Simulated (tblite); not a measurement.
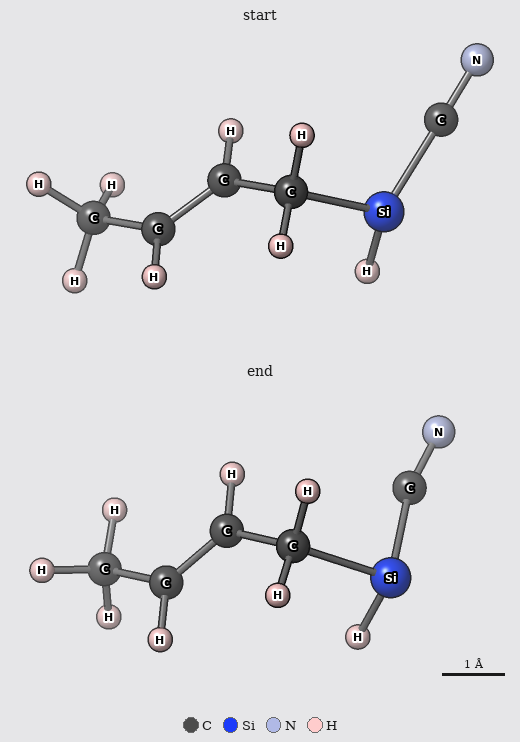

The structure of C5H8NSi (charge −1) before (top) and after (bottom) a relaxation, at one scale.

Style: ball-and-stick. Shown from a free direction.

These are results of tblite, GFN2-xTB geometry optimisation, gas phase, not measurements. 

Question: What changed between the two?

Answer: The N atom moves most after the best rigid fit: 0.92 Å. Largest moves by element: N 0.92 Å, H 0.86 Å, C 0.66 Å, Si 0.31 Å. Near-neighbour distances that change, for instance: C–Si 1.881 → 1.944 Å, C–C 1.497 → 1.461 Å, C–C 1.463 → 1.498 Å, C–H 1.118 → 1.095 Å. Bond angles that change, for instance: C–Si–H 115.9° → 100.9°, Si–C–N 179.3° → 164.4°, C–Si–C 114.3° → 102.6°. Among other motions, groups turn about C–C by about 20°. After 134 geometry steps the energy has fallen by 0.600 eV. The run took 1.3 s on 1 thread of Intel(R) Xeon(R) Processor, on a shared host.
